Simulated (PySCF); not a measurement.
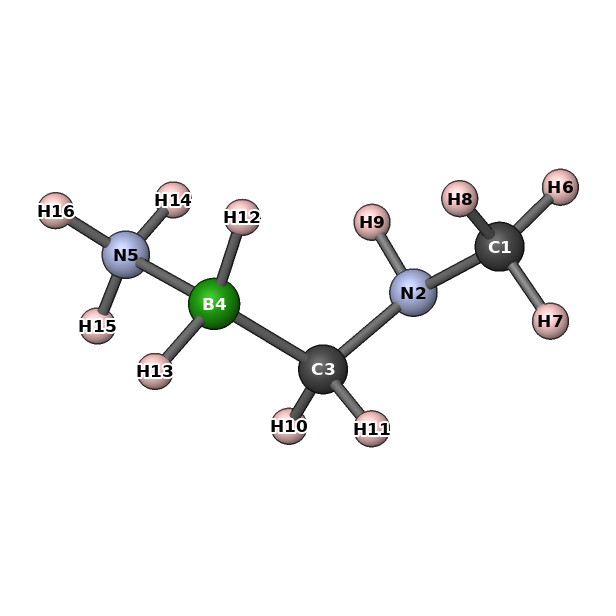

The questions are on isotropic NMR shieldings of the N atoms. Computed geometry: GFN2-xTB optimisation. No frequency run is at hand to confirm it as a minimum. Method: GIAO PBE0/pcSseg-1 NMR shielding, non-relativistic, gas phase (PySCF 2.14.0).

Give the isotropic NMR shieldings of the N atoms atom by atom.

| atom | σ (ppm) |
| --- | --- |
| N2 | 229.8 |
| N5 | 224.1 |

The geometry is semi-empirical. Around B such bond lengths and angles can be off by a tenth of an ångström or more and by several degrees, and values that hang on the shape move with them.

Time and hardware: a run of the PBE0/pcSseg-1 NMR shielding calculation behind this (16 atoms in its input) took 22 s of wall time on one thread of Arm Neoverse N1, with a peak memory of 0.67 GiB. The host was shared with other jobs.
